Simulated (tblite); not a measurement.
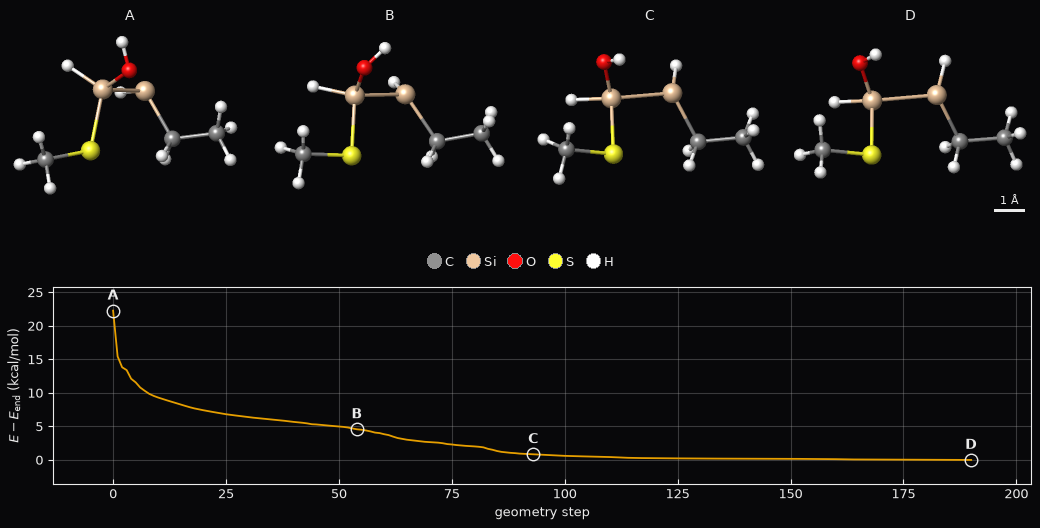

Frames of a relaxation of C$_{3}$H$_{11}$OSSi$_{2}$ (multiplicity 2), marked on the history of the run. The picture is a ball-and-stick view, seen at a tilt.

Method: tblite, GFN2-xTB geometry optimisation, gas phase. 

### What happens along the run?

The atom that moves furthest after the best rigid fit is an H atom (2.20 Å). Largest moves by element: H 2.20 Å, O 1.77 Å, Si 0.98 Å, S 0.59 Å, C 0.54 Å. Near-neighbour distances that change, for instance: O–Si 1.727 → 1.633 Å, C–Si 1.860 → 1.909 Å, H–O 0.997 → 0.953 Å, S–Si 2.141 → 2.185 Å. Among the angles between lasting bonds that change: Si–Si–H 112.6° → 132.3°, Si–S–C 115.4° → 99.1°, O–Si–H 110.8° → 96.1°. Among other motions, groups turn about O–Si by about 160°, Si–Si by about 85°, C–Si by about 55°. Over 190 geometry steps the energy falls by 22.3 kcal/mol. Cost: 1.8 s on 1 thread of Arm Neoverse V1 (shared host). From step 0 to 54: O and H atoms move most (0.86 Å), energy −17.7 kcal/mol. From step 54 to 93: an H atom moves most (1.05 Å), energy −3.72 kcal/mol. From step 93 to 190: an H atom moves most (0.67 Å), energy −0.85 kcal/mol.
